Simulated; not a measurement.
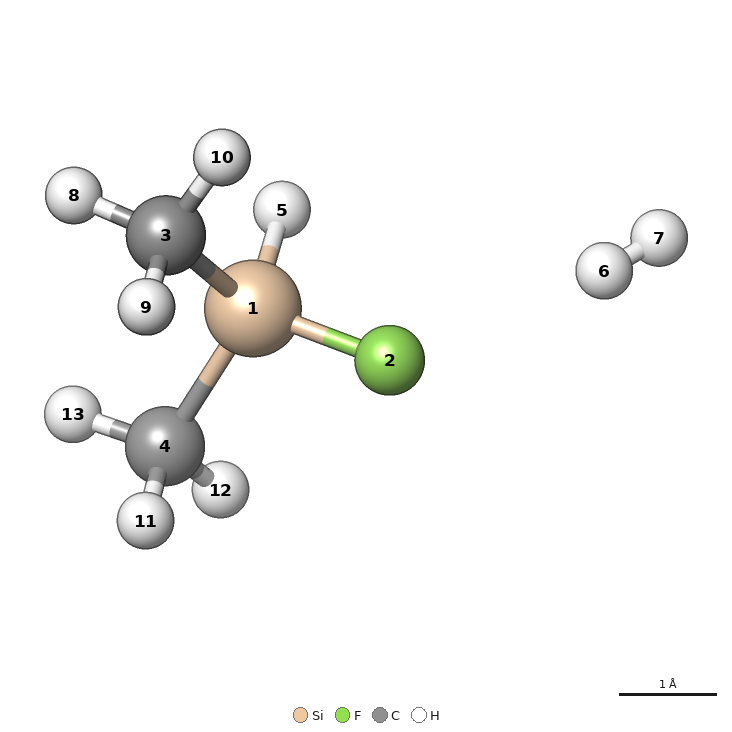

The geometry was computed by an optimisation with PBE0-D4/def2-TZVP.

Q: How are the neighbours of atom 3 arranged?

A: C3 has 4 neighbours (Si1 at 1.86, H8 at 1.09, H9 at 1.09, H10 at 1.09 Å); the arrangement is tetrahedral.

Q: How are the neighbours of atom 1 arranged?

A: Si1 has 4 neighbours (F2 at 1.61, C3 at 1.86, C4 at 1.86, H5 at 1.49 Å); the arrangement is tetrahedral.

Cost: the PBE0-D4/def2-TZVP run behind this (13 atoms in its input) needed 3.5 min of wall time on 4 threads of AMD EPYC. The host was shared with other jobs. The program was a development build.
